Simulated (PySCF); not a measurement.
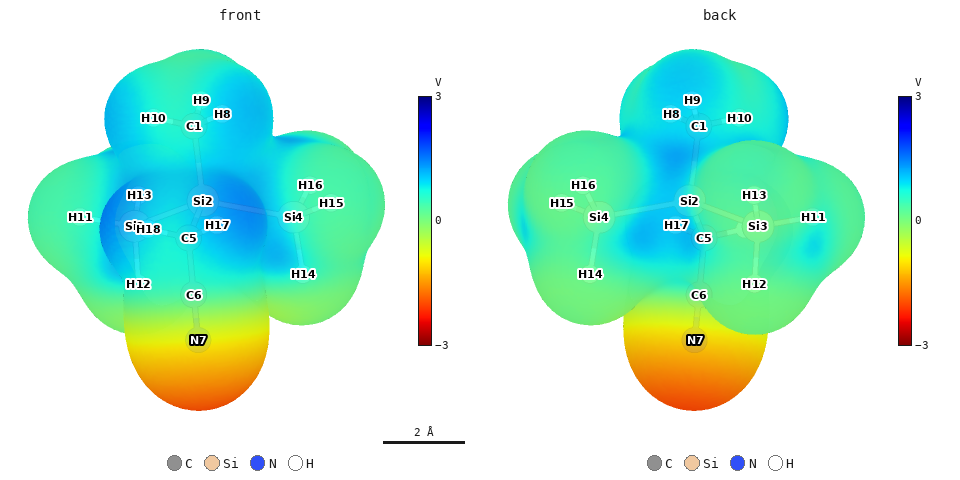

Figure. C₃H₁₁NSi₃ (SMILES C[Si]([SiH3])([SiH3])CC#N). The electrostatic potential painted on the density surface at 0.002 e/bohr³, seen from the front and from behind; red is negative and blue positive.

Geometry: GFN2-xTB.

The calculation used PySCF 2.14.0, PBE0/def2-SVPD, SCF density, gas phase.

```xyz
18

C    -0.1466   -1.3055    1.6763
Si    0.0326   -0.2392    0.0902
Si    2.2927   -0.0277   -0.4704
Si   -1.5129   -0.9452   -1.5155
C    -0.5599    1.5158    0.7079
C    -0.4928    2.4508   -0.3618
N    -0.4205    3.1644   -1.2554
H    -1.1718   -1.3356    2.0367
H     0.1553   -2.3292    1.4767
H     0.4746   -0.9380    2.4892
H     3.1119    0.5257    0.6155
H     2.4782    0.8375   -1.6340
H     2.8622   -1.3402   -0.7921
H    -1.4565   -0.1146   -2.7168
H    -2.9012   -0.9220   -1.0385
H    -1.2366   -2.3286   -1.9152
H    -1.5880    1.4685    1.0705
H     0.0707    1.8694    1.5252
```

**Which sites attract a positive test charge, and which a negative one?**

A positive charge is drawn to the negative regions and a negative charge to the positive ones. The most negative region (about −2.0 V, or −46 kcal/mol for a unit charge) lies over N7, the most positive (about +1.4 V, or +32 kcal/mol for a unit charge) over H17 and H18. N7 is a likely acceptor of a hydrogen bond.

**How polar is the molecule by this calculation?**

Its dipole moment is 4.53 D.

The TDDFT PBE0/def2-SVPD run behind this (18 atoms in its input) took 61 s (wall time) on one thread of Arm Neoverse V1, with a peak memory of 0.98 GiB. The host was shared with other jobs.
